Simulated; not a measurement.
# Run report: GaGeSiP, geometry relaxation (part 1 of 2)

System: GaGeSiP (slab, 4 atoms in the cell).
Method: DFT PBE+D3(BJ), scalar-relativistic, plane waves, PAW, PAW set soft_1, no spin polarisation.

The input holds or restrains some coordinates. Forces given for the steps count only the free coordinates. Figures and captions count atoms from 1; the log counts them from 0 in places.

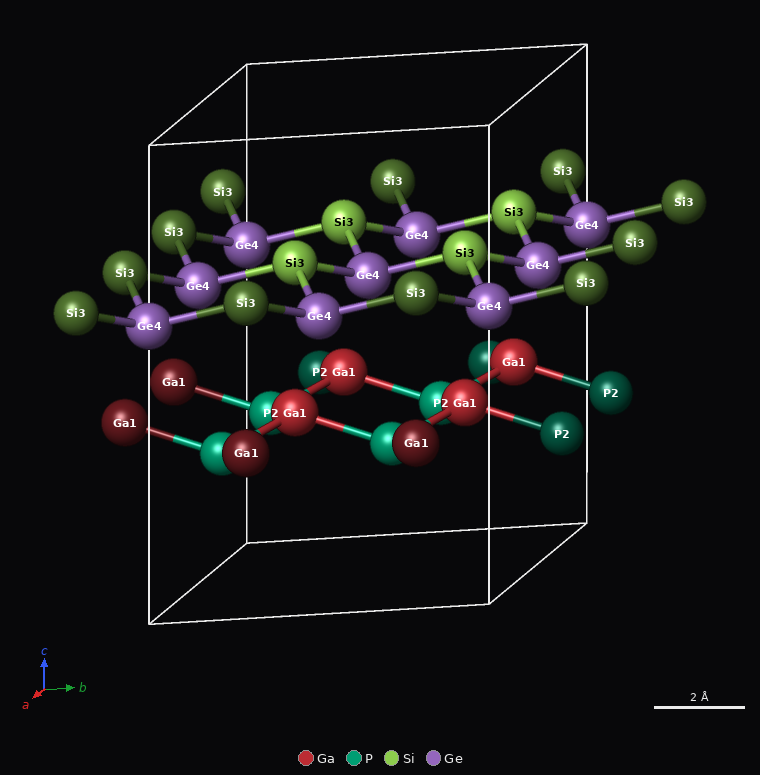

*The input geometry (ball-and-stick view of the 2 × 2 repeat of the cell, with the vacuum cut short, seen slightly off an axis; neighbours outside the cell are drawn fainter; atoms are numbered from 1 in the order of the input). An atom can appear more than once, as a periodic image.*

Near neighbours in the periodic cell (some may lie outside the picture): Ga has 3 P at 2.32 Å; P has 3 Ga at 2.32 Å; Si has 3 Ge at 2.35 Å; Ge has 3 Si at 2.35 Å.

## The input
```yaml
crystal:
  lattice:
    - [3.9009298307, 0.0, 0.0]
    - [-1.9504649153, 3.3783043318, 0.0]
    - [0.0, 0.0, 18.4848148532]
  atoms:
    - { symbol: Ga, position: [0.3333333333, 0.6666666667, 0.2733709313] }
    - { symbol: P, position: [0.6666666667, 0.3333333333, 0.2434430659] }
    - { symbol: Si, position: [1.3333333333, 0.6666666667, 0.4597758053] }
    - { symbol: Ge, position: [1.0, 1.0, 0.422893044] }
basis:
  ecutwfc: 420
kpoints:
  mp_grid: { grid: [9, 9, 1] }
hamiltonian:
  xc: pbe
  pseudopotentials: { kind: paw, paw: { folder: soft_1 } }
  dispersion: d3bj
scf:
  occupations: { method: gaussian, width: 0.1 }
output:
  forces: true
  eigenvalues: true
  write_density: true
  write_potential: true
  elf: true
  volumetric_format: npy
relax:
  adjacent_minimum: "off"
  f_tol: 0.003
  max_steps: 20
  constraints: [{ site: 1 }, { sites: [0, 2, 3], fix: xy }]
efield:
  axis: 3
  dipole_correction: true
  ramp_width: 0.04
```

Machine: 1 thread of Arm Neoverse V2, 24 GiB of memory available, shared host.

Launch command:
```bash
dft run input.yaml --threads 1 --pin off --max-ram 3072MiB --backend cpu --events-out ev --progress --plain --runs-dir out
```

## What the program printed
```
Engine: dft, aarch64-unknown-linux-gnu
Pseudopotentials: kind: paw
Pseudopotential: Ga, paw, valence charge 13, recommended cutoff 420 eV (normal), [file]
Pseudopotential: P, paw, valence charge 5, recommended cutoff 420 eV (normal), [file]
Pseudopotential: Si, paw, valence charge 4, recommended cutoff 420 eV (normal), [file]
Pseudopotential: Ge, paw, valence charge 14, recommended cutoff 420 eV (normal), [file]
Functional definition: PBE
  parameter kappa = 0.804
  parameter beta = 0.06672455060314922
  exchange = pbe_x(kappa = kappa, mu = beta*pi^2/3)
  correlation = pbe_c(beta = beta)
Crystal: 4 atoms, lattice volume = 243.603 Å³
Basis set: ecut = 420 eV, 4837 PW (Γ), exchange–correlation on 54×54×250 points (8 copies of the dense FFT grid, shifted against one another)
Bands: 22, of which v1, the nominal top of the filled ones, is band 18 counted from 1 (17 counted from 0)
Symmetry: 6 space group operations
Space group: P3m1 (ITA 156), of the structure as read, at distance tolerance 6.2e-5 Å
k-points: 12 of 81 (time reversal used)
Non-local potential: Ga, projectors of the file, l = 0: 2, l = 1: 2, l = 2: 3, l = 3: 1
Non-local potential: P, projectors of the file, l = 0: 2, l = 1: 2, l = 2: 1
Non-local potential: Si, projectors of the file, l = 0: 2, l = 1: 2, l = 2: 1
Non-local potential: Ge, projectors of the file, l = 0: 2, l = 1: 2, l = 2: 3, l = 3: 1
PAW form: soft (Blöchl's): semilocal exchange-correlation on the pseudo side does not see the compensation charge
PAW one-centre angular grid: Ga, 590 points (default); XC on 64 Gauss nodes
PAW one-centre angular grid: P, 110 points (default); XC on 64 Gauss nodes
PAW one-centre angular grid: Si, 110 points (default); XC on 64 Gauss nodes
PAW one-centre angular grid: Ge, 590 points (default); XC on 64 Gauss nodes
Initial density: superposition of atomic densities (neutral atoms: chi_scale 0, normalization atom)
Initial wavefunctions: pseudopotential atomic-orbital guess
Functional: x = pbe(κ = 0.804, μ = 0.2195149727645171), c = pbe(β = 0.06672455060314922)
SCF iter   1: F=—  HF=-9469.860776 eV  |F-HF|=—  |Δ(HF+E_count)|=         —  Δρ=2.54e-2  dr2=2.32e0  ethr=3.10e-3  p=-0.000 e·Å  D=-1.04e-5 V/Å  ΔV_dip=0.00 eV  dr2_dipole=2.23e-1  V_vac-E_F(+/−)=6.29/6.29 eV  ⟨swp⟩=8.4  Hψ=1544  notcnv=0
efield: sawtooth ramp at fractional position 0.8316 (placed from the atoms, in the widest stretch of the axis that holds none; the zero of the levels goes with the place), width 0.0400; the density the first Hamiltonian is built on has a dipole p = -0.000 e·Å; the dipole correction subtracts the counter field D = -1.04e-5 V/Å, which shifts the + side's vacuum level by +0.00 eV against the − side's; the planar-averaged density in the ramp window peaks in size at 4.9e-6 e/Å³
preconditioner: auto → Resta (q_TF=auto, 1.984 Å⁻¹)  ε∞=2.2  [insulator: Δε(μ)=0.332 eV  Ē_g=11.007 eV  σ=0.100 eV  W_gap=0.98  n_scr=40 (ndim 8)  ℏωp=12.1 eV  f_vac=0.567  D(μ)=0.04/eV (n_scr^D=0)  ε∞_Penn≈2.2  vacuum switching on, ρ_ref=8.8e-3 e/Å³]
SCF iter   2: F=—  HF=-9469.622940 eV  |F-HF|=—  |Δ(HF+E_count)|=   2.38e-1  Δρ=1.53e-2  dr2=3.29e0  ethr=3.10e-3  p=0.183 e·Å  D=1.36e-1 V/Å  ΔV_dip=-2.51 eV  dr2_dipole=1.33e0  V_vac-E_F(+/−)=4.44/6.96 eV  ⟨swp⟩=3.7  Hψ=565  notcnv=0
preconditioner: auto → LDOS  [insulator: Δε(μ)=0.211 eV  Ē_g=10.945 eV  σ=0.100 eV  W_gap=0.86  n_scr=40 (ndim 8)  ℏωp=12.1 eV  f_vac=0.571  D(μ)=0.22/eV (n_scr^D=2)  ε∞_Penn≈2.2  β→1.0]
SCF iter   3: F=—  HF=-9469.337207 eV  |F-HF|=—  |Δ(HF+E_count)|=   2.86e-1  Δρ=5.33e-3  dr2=1.68e-1  ethr=3.10e-3  p=0.034 e·Å  D=2.55e-2 V/Å  ΔV_dip=-0.47 eV  dr2_dipole=5.99e-2  V_vac-E_F(+/−)=5.29/5.76 eV  ⟨swp⟩=3.0  Hψ=448  notcnv=0
SCF iter   4: F=—  HF=-9469.329012 eV  |F-HF|=—  |Δ(HF+E_count)|=   8.20e-3  Δρ=2.13e-3  dr2=3.15e-2  ethr=4.67e-4  p=0.066 e·Å  D=4.90e-2 V/Å  ΔV_dip=-0.91 eV  dr2_dipole=2.04e-3  V_vac-E_F(+/−)=4.94/5.85 eV  ⟨swp⟩=3.1  Hψ=538  notcnv=0
SCF iter   5: F=—  HF=-9469.322161 eV  |F-HF|=—  |Δ(HF+E_count)|=   6.85e-3  Δρ=7.10e-4  dr2=3.66e-3  ethr=8.75e-5  p=0.065 e·Å  D=4.83e-2 V/Å  ΔV_dip=-0.89 eV  dr2_dipole=9.71e-4  V_vac-E_F(+/−)=4.96/5.86 eV  ⟨swp⟩=2.0  Hψ=451  notcnv=0
SCF iter   6: F=—  HF=-9469.321723 eV  |F-HF|=—  |Δ(HF+E_count)|=   4.38e-4  Δρ=1.75e-4  dr2=1.83e-4  ethr=1.02e-5  p=0.068 e·Å  D=5.03e-2 V/Å  ΔV_dip=-0.93 eV  dr2_dipole=3.86e-5  V_vac-E_F(+/−)=4.91/5.84 eV  ⟨swp⟩=2.0  Hψ=405  notcnv=0
SCF iter   7: F=—  HF=-9469.321729 eV  |F-HF|=—  |Δ(HF+E_count)|=   5.92e-6  Δρ=3.69e-5  dr2=4.34e-6  ethr=5.10e-7  p=0.068 e·Å  D=5.05e-2 V/Å  ΔV_dip=-0.93 eV  dr2_dipole=5.68e-7  V_vac-E_F(+/−)=4.91/5.84 eV  ⟨swp⟩=2.0  Hψ=305  notcnv=0
SCF iter   8: F=—  HF=-9469.321733 eV  |F-HF|=—  |Δ(HF+E_count)|=   3.70e-6  Δρ=1.08e-5  dr2=4.78e-7  ethr=1.21e-8  p=0.068 e·Å  D=5.04e-2 V/Å  ΔV_dip=-0.93 eV  dr2_dipole=1.23e-7  V_vac-E_F(+/−)=4.91/5.84 eV  ⟨swp⟩=2.2  Hψ=439  notcnv=0
SCF iter   9: F=-9469.321733 eV  HF=-9469.321733 eV  |F-HF|=6.68e-9  |Δ(HF+E_count)|=   2.45e-7  Δρ=4.80e-6  dr2=7.17e-8  ethr=6.25e-10  p=0.068 e·Å  D=5.04e-2 V/Å  ΔV_dip=-0.93 eV  dr2_dipole=8.06e-9  V_vac-E_F(+/−)=4.91/5.84 eV  ⟨swp⟩=14.4  Hψ=2406  notcnv=0
SCF 1 converged in 9 iterations: F = -9469.321733 eV  dr2 = 7.17e-8
  greatest PAW one-centre occupation: 0.998 electrons in one spin orbital (limit 2), on the Ge atom at site 3 (counted from 0), in its partial waves of l = 2
relax step   1: F+E_penalty+E_count = -9469.32173302 eV  Δ(F+E_penalty+E_count) = +0.000e0 eV  max|allowed force component| = 1.329e-1 eV/Å  Δτ_max = 0.0000 Å  (9 SCF iters, dr2 threshold 2.25e-7 eV, accepted)
Initial density: handed on by an earlier stage of this run
Initial wavefunctions: those handed on with the density
iter 1 solved again at ethr=2.76e-4 eV; its pass at ethr=3.10e-3 eV (dr2=9.92e-2 eV) is discarded
SCF iter   1: F=—  HF=-9469.332060 eV  |F-HF|=—  |Δ(HF+E_count)|=         —  Δρ=5.71e-3  dr2=1.02e-1  ethr=2.76e-4  p=0.068 e·Å  D=5.04e-2 V/Å  ΔV_dip=-0.93 eV  dr2_dipole=7.76e-3  V_vac-E_F(+/−)=4.87/5.80 eV  ⟨swp⟩=1.0  Hψ=1395  notcnv=0
efield: sawtooth ramp at fractional position 0.8316 (handed on by an earlier solve), width 0.0400; the density the first Hamiltonian is built on has a dipole p = 0.068 e·Å; the dipole correction subtracts the counter field D = 5.04e-2 V/Å, which shifts the + side's vacuum level by -0.93 eV against the − side's; the planar-averaged density in the ramp window peaks in size at 3.7e-6 e/Å³
preconditioner: auto → LDOS  [insulator: Δε(μ)=0.205 eV  Ē_g=11.221 eV  σ=0.100 eV  W_gap=0.83  n_scr=40 (ndim 8)  ℏωp=12.1 eV  f_vac=0.593  D(μ)=0.35/eV (n_scr^D=2)  ε∞_Penn≈2.2  β→1.0]
SCF iter   2: F=—  HF=-9469.345830 eV  |F-HF|=—  |Δ(HF+E_count)|=   1.38e-2  Δρ=3.43e-3  dr2=1.47e-1  ethr=2.76e-4  p=0.086 e·Å  D=6.38e-2 V/Å  ΔV_dip=-1.18 eV  dr2_dipole=1.75e-2  V_vac-E_F(+/−)=4.64/5.82 eV  ⟨swp⟩=3.0  Hψ=588  notcnv=0
SCF iter   3: F=—  HF=-9469.318022 eV  |F-HF|=—  |Δ(HF+E_count)|=   2.78e-2  Δρ=6.15e-4  dr2=1.71e-3  ethr=2.76e-4  p=0.067 e·Å  D=4.99e-2 V/Å  ΔV_dip=-0.92 eV  dr2_dipole=2.65e-5  V_vac-E_F(+/−)=4.91/5.84 eV  ⟨swp⟩=2.8  Hψ=411  notcnv=0
SCF iter   4: F=—  HF=-9469.318107 eV  |F-HF|=—  |Δ(HF+E_count)|=   8.52e-5  Δρ=1.43e-4  dr2=1.10e-4  ethr=4.75e-6  p=0.066 e·Å  D=4.93e-2 V/Å  ΔV_dip=-0.91 eV  dr2_dipole=1.61e-5  V_vac-E_F(+/−)=4.91/5.82 eV  ⟨swp⟩=2.2  Hψ=377  notcnv=0
SCF iter   5: F=—  HF=-9469.318052 eV  |F-HF|=—  |Δ(HF+E_count)|=   5.47e-5  Δρ=4.45e-5  dr2=8.11e-6  ethr=3.05e-7  p=0.067 e·Å  D=4.97e-2 V/Å  ΔV_dip=-0.92 eV  dr2_dipole=5.80e-7  V_vac-E_F(+/−)=4.91/5.83 eV  ⟨swp⟩=2.1  Hψ=425  notcnv=0
SCF iter   6: F=-9469.318053 eV  HF=-9469.318053 eV  |F-HF|=5.66e-7  |Δ(HF+E_count)|=   6.82e-7  Δρ=1.63e-5  dr2=5.35e-7  ethr=3.07e-9  p=0.067 e·Å  D=4.96e-2 V/Å  ΔV_dip=-0.92 eV  dr2_dipole=6.58e-12  V_vac-E_F(+/−)=4.91/5.83 eV  ⟨swp⟩=15.3  Hψ=2862  notcnv=0
SCF 2 converged in 6 iterations: F = -9469.318053 eV  dr2 = 5.35e-7
relax step   2: F+E_penalty+E_count = -9469.31805250 eV  Δ(F+E_penalty+E_count) = +3.681e-3 eV  max|allowed force component| = 8.888e-2 eV/Å  Δτ_max = 0.1949 Å  (6 SCF iters, dr2 threshold 1.10e-6 eV, rejected (line search))
SCF iter   1: F=—  HF=-9469.332304 eV  |F-HF|=—  |Δ(HF+E_count)|=         —  Δρ=3.93e-3  dr2=4.01e-2  ethr=1.19e-3  p=0.067 e·Å  D=4.96e-2 V/Å  ΔV_dip=-0.92 eV  dr2_dipole=9.00e-4  V_vac-E_F(+/−)=4.94/5.85 eV  ⟨swp⟩=4.4  Hψ=831  notcnv=0
efield: sawtooth ramp at fractional position 0.8316 (handed on by an earlier solve), width 0.0400; the density the first Hamiltonian is built on has a dipole p = 0.067 e·Å; the dipole correction subtracts the counter field D = 4.96e-2 V/Å, which shifts the + side's vacuum level by -0.92 eV against the − side's; the planar-averaged density in the ramp window peaks in size at 5.5e-6 e/Å³
preconditioner: auto → LDOS  [insulator: Δε(μ)=0.276 eV  Ē_g=11.175 eV  σ=0.100 eV  W_gap=0.92  n_scr=40 (ndim 8)  ℏωp=12.1 eV  f_vac=0.584  D(μ)=0.23/eV (n_scr^D=2)  ε∞_Penn≈2.2  β→1.0]
SCF iter   2: F=—  HF=-9469.337794 eV  |F-HF|=—  |Δ(HF+E_count)|=   5.49e-3  Δρ=2.32e-3  dr2=5.98e-2  ethr=1.12e-4  p=0.060 e·Å  D=4.46e-2 V/Å  ΔV_dip=-0.82 eV  dr2_dipole=3.71e-3  V_vac-E_F(+/−)=5.06/5.88 eV  ⟨swp⟩=2.8  Hψ=650  notcnv=0
SCF iter   3: F=—  HF=-9469.326691 eV  |F-HF|=—  |Δ(HF+E_count)|=   1.11e-2  Δρ=4.32e-4  dr2=2.63e-3  ethr=1.12e-4  p=0.072 e·Å  D=5.32e-2 V/Å  ΔV_dip=-0.98 eV  dr2_dipole=3.73e-4  V_vac-E_F(+/−)=4.86/5.84 eV  ⟨swp⟩=2.6  Hψ=433  notcnv=0
SCF iter   4: F=—  HF=-9469.326311 eV  |F-HF|=—  |Δ(HF+E_count)|=   3.80e-4  Δρ=8.60e-5  dr2=8.48e-5  ethr=7.30e-6  p=0.069 e·Å  D=5.11e-2 V/Å  ΔV_dip=-0.94 eV  dr2_dipole=2.90e-5  V_vac-E_F(+/−)=4.91/5.85 eV  ⟨swp⟩=2.0  Hψ=327  notcnv=0
SCF iter   5: F=—  HF=-9469.326251 eV  |F-HF|=—  |Δ(HF+E_count)|=   5.99e-5  Δρ=4.26e-5  dr2=1.16e-5  ethr=2.36e-7  p=0.068 e·Å  D=5.05e-2 V/Å  ΔV_dip=-0.93 eV  dr2_dipole=3.87e-7  V_vac-E_F(+/−)=4.91/5.84 eV  ⟨swp⟩=2.7  Hψ=511  notcnv=0
SCF iter   6: F=—  HF=-9469.326249 eV  |F-HF|=—  |Δ(HF+E_count)|=   2.19e-6  Δρ=1.07e-5  dr2=2.32e-7  ethr=3.22e-8  p=0.068 e·Å  D=5.06e-2 V/Å  ΔV_dip=-0.94 eV  dr2_dipole=3.10e-9  V_vac-E_F(+/−)=4.91/5.85 eV  ⟨swp⟩=2.0  Hψ=420  notcnv=0
SCF iter   7: F=-9469.326248 eV  HF=-9469.326248 eV  |F-HF|=2.36e-8  |Δ(HF+E_count)|=   1.12e-7  Δρ=3.07e-6  dr2=1.46e-8  ethr=2.78e-10  p=0.068 e·Å  D=5.06e-2 V/Å  ΔV_dip=-0.94 eV  dr2_dipole=1.06e-10  V_vac-E_F(+/−)=4.91/5.85 eV  ⟨swp⟩=13.3  Hψ=2399  notcnv=0
SCF 3 converged in 7 iterations: F = -9469.326248 eV  dr2 = 1.46e-8
relax step   3: F+E_penalty+E_count = -9469.32624844 eV  Δ(F+E_penalty+E_count) = -4.515e-3 eV  max|allowed force component| = 2.801e-2 eV/Å  Δτ_max = 0.0743 Å  (7 SCF iters, dr2 threshold 1.00e-7 eV, accepted)
```
